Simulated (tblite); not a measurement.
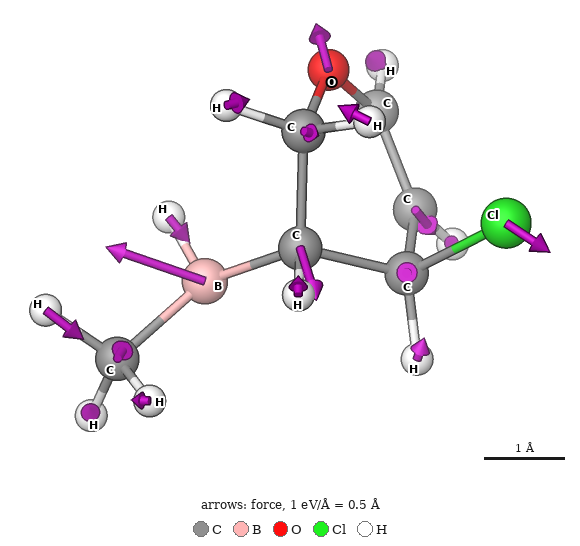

Starting geometry of C6H10BClO with the computed forces as purple arrows. Style: ball-and-stick. Shown from a free direction.

All numbers below come from GFN2-xTB geometry optimisation, gas phase (tblite). 

Q: What follows when this structure is relaxed?

A: It isn't relaxed: the largest force vector, on the B atom, is 2.71 eV/Å. The final displacements follow the starting forces only in part (cosine between the two patterns 0.32). The largest move after the best rigid fit is that of the Cl atom, 0.68 Å. By element the largest moves are Cl 0.68 Å, H 0.43 Å, O 0.30 Å, C 0.16 Å, B 0.15 Å. Near-neighbour distances that change, for instance: B–C 1.615 → 1.564 Å, B–C 1.552 → 1.596 Å, C–Cl 1.785 → 1.824 Å, C–O 1.383 → 1.346 Å. Bond angles that change, for instance: O–C–H 120.8° → 111.4°, C–O–C 123.5° → 114.8°, Cl–C–H 111.7° → 103.8°. Groups turn about C–C by about 20°, C–O by about 20°, C–O by about 20°. The energy falls by 0.921 eV in 62 geometry steps. Cost: 0.86 s on 1 thread of Arm Neoverse N1 (shared host).
